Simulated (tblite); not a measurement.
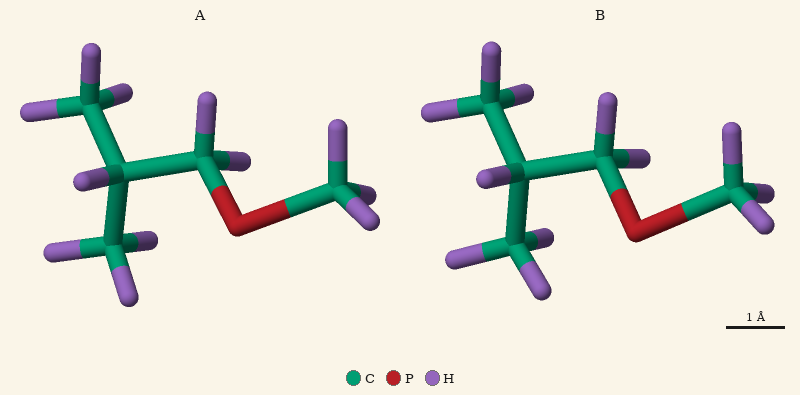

Two geometries of C$_{5}$H$_{12}$P (charge −1), drawn at one scale. One is the start of a relaxation, the other its converged end. The picture is a stick view, seen at a tilt.

All numbers below come from GFN2-xTB geometry optimisation, gas phase (tblite 0.8.0). 

Which of the two is the end point?

Structure B is the relaxed one. Over 48 geometry steps the energy falls by 7.61 kJ/mol. The largest move after the best rigid fit is that of an H atom, 0.26 Å. By element the largest moves are H 0.26 Å, P 0.14 Å, C 0.08 Å. Among the contacts that change: C–C 1.541 → 1.522 Å, C–P 1.866 → 1.880 Å, C–C 1.520 → 1.529 Å, C–P 1.868 → 1.860 Å. Bond angles that change, for instance: C–C–H 111.4° → 107.9°, H–C–H 106.8° → 109.7°, P–C–H 110.4° → 107.5°.

Time and hardware: the GFN2-xTB geometry optimisation behind this (18 atoms in its input) took 0.28 s on one thread of Arm Neoverse V1, with a peak memory of 0.18 GiB. The host was shared with other jobs.
